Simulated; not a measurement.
# Bands of 2H-MoS₂ 3 layers, 3R (AB) along high-symmetry lines in an electric field

2H-MoS₂ 3 layers, 3R (AB), a = 3.153 Å in the plane. Computed with PBE (a plane-wave cutoff of 420 eV and 18 × 18 × 1 k-points). The field stands at right angles to the layer. Each panel has its zero at its own valence-band top.

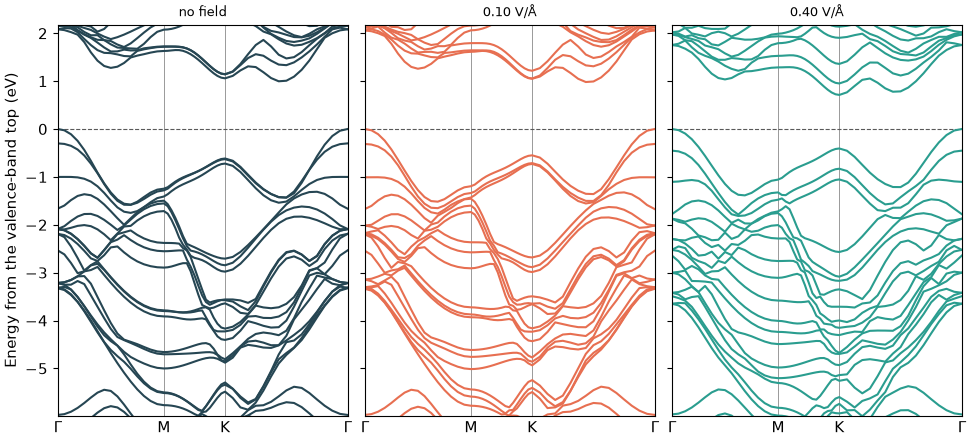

| field | gap on the path (eV) | smallest vertical gap (eV) | valence top | conduction bottom |
| --- | --- | --- | --- | --- |
| no field | 1.00 | 1.67 | Γ | between K and Γ (about 44 % of the way from K) |
| 0.10 V/Å | 0.98 | 1.60 | Γ | between K and Γ (about 44 % of the way from K) |
| 0.40 V/Å | 0.71 | 1.12 | Γ | K |

The gap on this path is largest with no field, 1.00 eV, and smallest with 0.40 V/Å, 0.71 eV. Gaps from PBE tend to fall short of measured ones, often by a third or more. Spin–orbit coupling isn't included.

What the underlying runs cost (PBE-D3(BJ), MoS2, 9 atoms, k-mesh 18×18×1, cutoff 420 eV), all on 4 threads of Arm Neoverse V1, shared host:

| run | runs | wall time |
| --- | --- | --- |
| SCF, bands and DOS | 1 | 27 s |
| SCF and bands | 2 | 30 to 31 s each |
